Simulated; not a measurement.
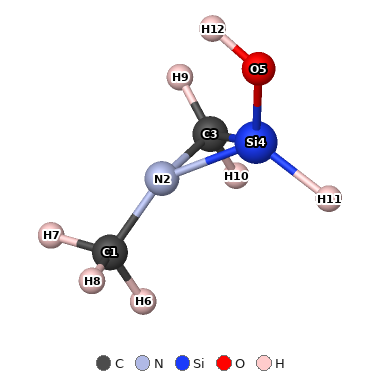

The system is C₂H₇NOSi (SMILES CN1C[SiH]1O) with the probe H2; the picture shows it without the atoms that are moved over the map. The probe is moved over a plane parallel to the molecule's main plane, 3.30 Å above it. First axis: x of the probe's H atom. Second axis: y of the probe's H atom. Nothing is relaxed (molecule and probe rigid, the probe upright with H nearest the plane). The scan uses a 13 × 11 grid. All energies are given in kcal/mol relative to the lowest grid point. The calculation used RKS B3LYP-D4/def2-SVPD.

Range: x of the probe's H atom from −3.90 to 3.90 Å; y of the probe's H atom from −3.25 to 3.25 Å.

What landscape does the calculation give?

Answer. The lowest grid point is at x of the probe's H atom = 0.65 Å, y of the probe's H atom = 0.00 Å. The bottom of the well lies between grid points, at about x of the probe's H atom = 0.40 Å, y of the probe's H atom = 0.24 Å, about 0.036 kcal/mol lower on the interpolated surface. The highest grid point, x of the probe's H atom = 3.90 Å, y of the probe's H atom = 3.25 Å, lies 0.96 kcal/mol above the lowest. Fitted over the points near the minimum, the curvatures are about 0.021 and 0.025 eV/Å² along the soft and the stiff direction.

| y of the probe's H atom ↓, x of the probe's H atom → | −3.90 | −3.25 | −2.60 | −1.95 | −1.30 | −0.65 | 0.00 | 0.65 | 1.30 | 1.95 | 2.60 | 3.25 | 3.90 |
| --- | --- | --- | --- | --- | --- | --- | --- | --- | --- | --- | --- | --- | --- |
| 3.25 | 0.89 | 0.87 | 0.84 | 0.83 | 0.83 | 0.84 | 0.85 | 0.86 | 0.88 | 0.90 | 0.92 | 0.94 | 0.96 |
| 2.60 | 0.83 | 0.79 | 0.76 | 0.74 | 0.72 | 0.72 | 0.71 | 0.72 | 0.74 | 0.79 | 0.84 | 0.88 | 0.91 |
| 1.95 | 0.76 | 0.72 | 0.71 | 0.69 | 0.63 | 0.55 | 0.50 | 0.49 | 0.55 | 0.64 | 0.73 | 0.80 | 0.85 |
| 1.30 | 0.70 | 0.70 | 0.76 | 0.76 | 0.59 | 0.38 | 0.25 | 0.23 | 0.33 | 0.51 | 0.66 | 0.74 | 0.79 |
| 0.65 | 0.69 | 0.72 | 0.81 | 0.81 | 0.58 | 0.25 | 0.05 | 0.02 | 0.18 | 0.44 | 0.64 | 0.71 | 0.74 |
| 0.00 | 0.71 | 0.71 | 0.79 | 0.75 | 0.51 | 0.21 | 0.01 | 0.00 | 0.18 | 0.45 | 0.65 | 0.70 | 0.74 |
| −0.65 | 0.73 | 0.67 | 0.65 | 0.59 | 0.44 | 0.28 | 0.19 | 0.20 | 0.31 | 0.49 | 0.66 | 0.74 | 0.79 |
| −1.30 | 0.79 | 0.71 | 0.64 | 0.55 | 0.46 | 0.42 | 0.45 | 0.49 | 0.49 | 0.57 | 0.69 | 0.79 | 0.86 |
| −1.95 | 0.85 | 0.79 | 0.72 | 0.63 | 0.54 | 0.52 | 0.58 | 0.63 | 0.60 | 0.63 | 0.74 | 0.84 | 0.91 |
| −2.60 | 0.91 | 0.86 | 0.81 | 0.73 | 0.64 | 0.58 | 0.57 | 0.59 | 0.62 | 0.69 | 0.80 | 0.88 | 0.94 |
| −3.25 | 0.94 | 0.92 | 0.88 | 0.83 | 0.76 | 0.69 | 0.64 | 0.63 | 0.68 | 0.77 | 0.86 | 0.92 | 0.96 |

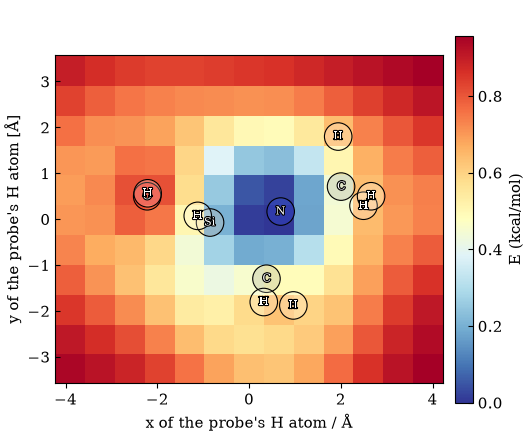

The picture shows one coloured cell a grid point, labelled circles for the molecule's atoms, projected on the plane.

Each point was launched as `dft run input.yaml --threads 1 --pin off --max-ram 2560MiB --backend cpu --events-out ev --progress --plain --runs-dir out`. Time for the 143 points that were run: 26 min on 1 thread of Intel(R) Xeon(R) Platinum 8375C CPU @ 2.90GHz (Ice Lake) (shared host).
